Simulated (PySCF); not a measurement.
## Electronic structure of C$_{6}$H$_{13}$B$_{2}$ClO (SMILES CB(C)OB(Cl)C1CCC1) in real space

Input file:

```
{"job": {"kind": "nmr", "xc": "PBE0", "basis": "pcSseg-1"}, "charge": 0, "multiplicity": 1}
C     -3.313819    -1.026236    -0.116982
B     -2.347176     0.144370     0.369139
C     -2.905146     1.617293     0.614594
O     -1.065879    -0.103009     0.552078
B      0.192190    -0.330651     0.781061
Cl     0.649009    -0.822380     2.413060
C      1.332898    -0.162733    -0.318948
C      2.433662     0.897027    -0.047462
C      3.498562    -0.102310    -0.513923
C      2.457019    -1.223431    -0.413000
H     -2.884542    -2.012687     0.038316
H     -3.514192    -0.924708    -1.182399
H     -4.277092    -0.991097     0.384373
H     -3.436201     1.657091     1.563946
H     -2.113359     2.360692     0.656280
H     -3.616249     1.917625    -0.150288
H      0.891573     0.005553    -1.304273
H      2.348740     1.822582    -0.612818
H      2.523026     1.131860     1.011211
H      4.375471    -0.200768     0.121978
H      3.821134     0.077931    -1.537726
H      2.392523    -1.906201    -1.257520
H      2.553094    -1.798826     0.505255
```

Command:

```sh
OMP_NUM_THREADS=1 python probes_run.py task.json out
```

Geometry: GFN2-xTB.

All numbers below come from PBE0/pcSseg-1, SCF density, gas phase, non-relativistic (PySCF 2.14.0).

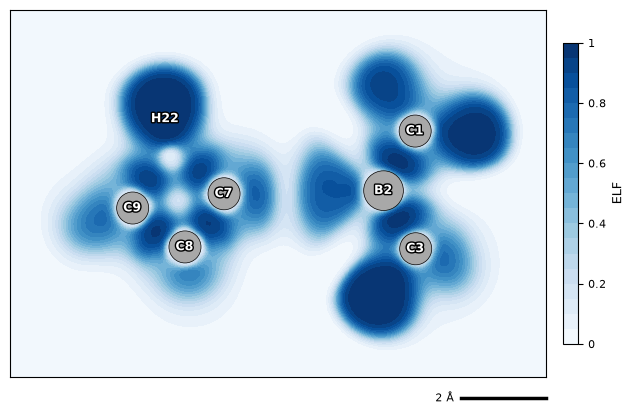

Figure 1. ELF on the plane of atoms C7, C8 and C9. Grey discs cover the atomic cores.

> Read the bonding off the picture.

- The section cuts through C, B and H sites.
- C–C (1.53 Å): the ELF peaks at about 0.95 between the atoms (a shared electron pair).
- C–B (1.59 Å): the ELF peaks at about 1 between the atoms, as expected for a shared electron pair.
- The ELF also peaks beside O4, away from the bonds: lone-pair regions.

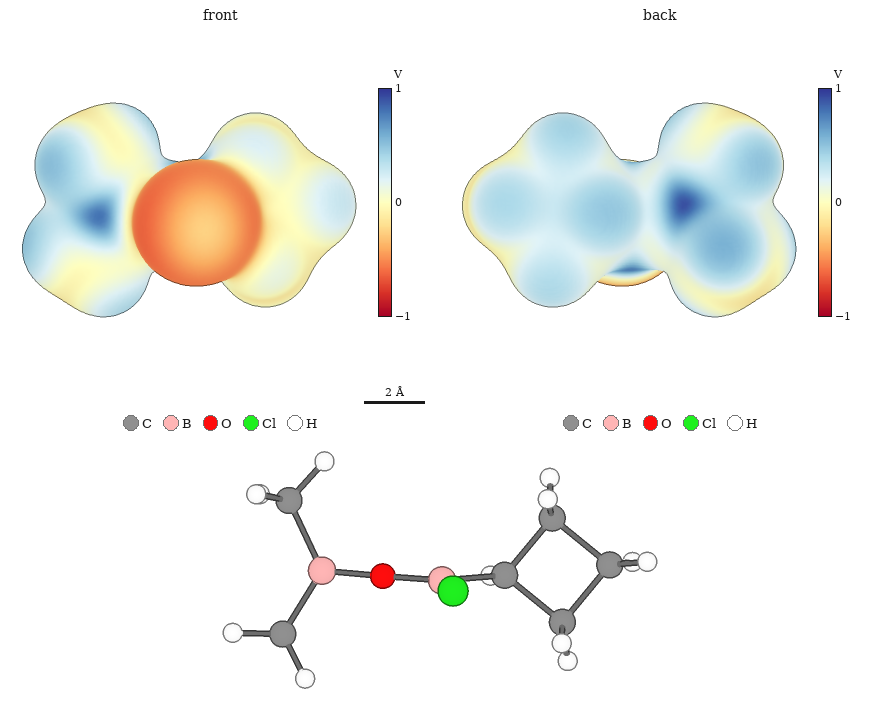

Figure 2. The molecular electrostatic potential painted on the density surface at 0.001 e/bohr³, seen from the front and from behind; the colour scale runs from red (negative) to blue (positive). The bare structure is drawn below in the same view.

> Where is the surface potential most negative and most positive?

The most negative region (about −0.6 V, or −14 kcal/mol for a unit charge) lies over Cl6, the most positive (about +0.8 V, or +18 kcal/mol for a unit charge) over B2 and B5.

> What dipole moment does the calculation give?

Its dipole moment is 1.79 D.

Run time: the PBE0/pcSseg-1 NMR shielding run behind this (23 atoms in its input) took 1.9 min of wall time on one thread of Arm Neoverse N1, with a peak memory of 1.1 GiB. The host was shared with other jobs, which can slow a run.
